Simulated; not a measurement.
# antimonene 4 layers: electron bands in an electric field

Antimonene 4 layers, with a = 4.066 Å in the plane. Computed with PBE (a plane-wave cutoff of 420 eV and 12 × 12 × 1 k-points). The field stands at right angles to the layer. Each panel has its zero at its own valence-band top.

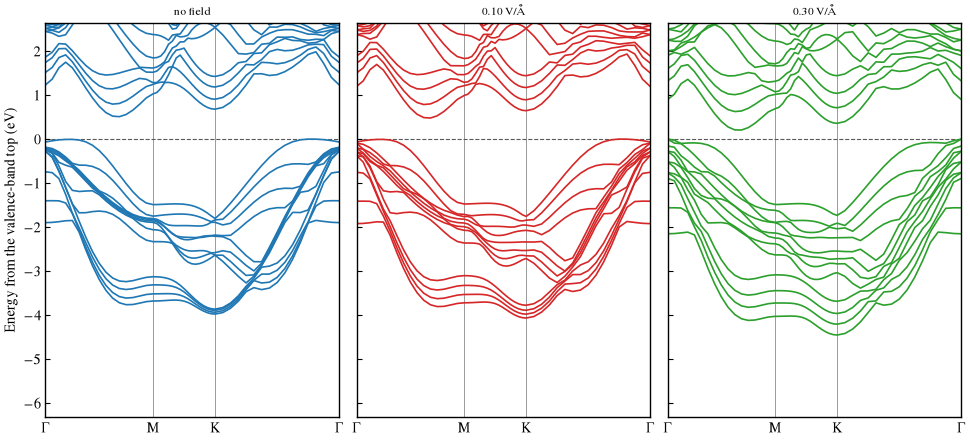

| field | gap on the path (eV) | smallest vertical gap (eV) | valence top | conduction bottom |
| --- | --- | --- | --- | --- |
| no field | 0.51 | 1.01 | between Γ and K (about 25 % of the way from Γ) | between M and Γ (about 31 % of the way from M) |
| 0.10 V/Å | 0.48 | 0.96 | between Γ and K (about 25 % of the way from Γ) | between M and Γ (about 31 % of the way from M) |
| 0.30 V/Å | 0.21 | 0.72 | Γ | between M and Γ (about 31 % of the way from M) |

The gap on this path is largest with no field, 0.51 eV, and smallest with 0.30 V/Å, 0.21 eV. Spin–orbit coupling is left out.

What the underlying runs cost (PBE-D3(BJ), Sb, 8 atoms, k-mesh 12×12×1, cutoff 420 eV), all on 4 threads of Intel Xeon Platinum 8375C at 2.90GHz (Ice Lake), shared host:

| run | runs | wall time |
| --- | --- | --- |
| SCF, bands and DOS | 1 | 29 s |
| SCF and bands | 2 | 31 to 35 s each |
